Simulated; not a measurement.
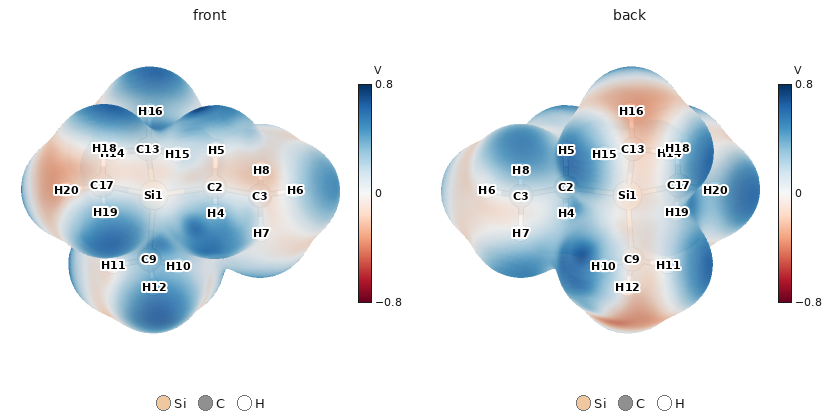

The picture shows: C5H14Si (SiEtMe3). The electrostatic potential painted on the density surface at 0.002 e/bohr³, seen from the front and from behind; the colour scale runs from red (negative) to blue (positive).

Geometry: PBE-D4/def2-SVP.

Computed with RKS PBE0-D4/def2-TZVP.

```yaml
atoms:
  - { symbol: Si, position_ang: [-0.1552, -0.2338, -0.4133] }
  - { symbol: C, position_ang: [-0.1177, -0.2253, 1.4915] }
  - { symbol: C, position_ang: [0.6385, 0.9528, 2.1239] }
  - { symbol: H, position_ang: [0.3259, -1.1907, 1.8246] }
  - { symbol: H, position_ang: [-1.1714, -0.2448, 1.8506] }
  - { symbol: H, position_ang: [0.6282, 0.9130, 3.2336] }
  - { symbol: H, position_ang: [1.7031, 0.9718, 1.8092] }
  - { symbol: H, position_ang: [0.1973, 1.9286, 1.8300] }
  - { symbol: C, position_ang: [1.6187, -0.2584, -1.0850] }
  - { symbol: H, position_ang: [2.1781, 0.6527, -0.7870] }
  - { symbol: H, position_ang: [1.6241, -0.3074, -2.1940] }
  - { symbol: H, position_ang: [2.1783, -1.1389, -0.7053] }
  - { symbol: C, position_ang: [-1.0426, 1.3208, -1.0410] }
  - { symbol: H, position_ang: [-1.0850, 1.3355, -2.1500] }
  - { symbol: H, position_ang: [-0.5226, 2.2449, -0.7133] }
  - { symbol: H, position_ang: [-2.0851, 1.3662, -0.6623] }
  - { symbol: C, position_ang: [-1.0813, -1.7771, -1.0085] }
  - { symbol: H, position_ang: [-2.1228, -1.7927, -0.6249] }
  - { symbol: H, position_ang: [-0.5794, -2.7045, -0.6618] }
  - { symbol: H, position_ang: [-1.1291, -1.8130, -2.1169] }
```

> Which sites attract a positive test charge, and which a negative one?

A positive charge is drawn to the negative regions and a negative charge to the positive ones. The most negative region (about −0.3 V, or −7 kcal/mol for a unit charge) lies over C9, C13 and C17, the most positive (about +0.6 V, or +14 kcal/mol for a unit charge) over the H atoms.

The PBE0-D4/def2-TZVP single point behind this (20 atoms in its input) needed 7.5 s on one NVIDIA H100 GPU, with 2 threads of AMD EPYC 7R13. Command: `dft run in.yaml --threads 2 --pin off --events-out ev --progress --plain --max-ram 32768MiB --backend cuda --devices 0, --max-vram 18GiB`. The host and GPU were shared, so the time is rough. The program was a development build.
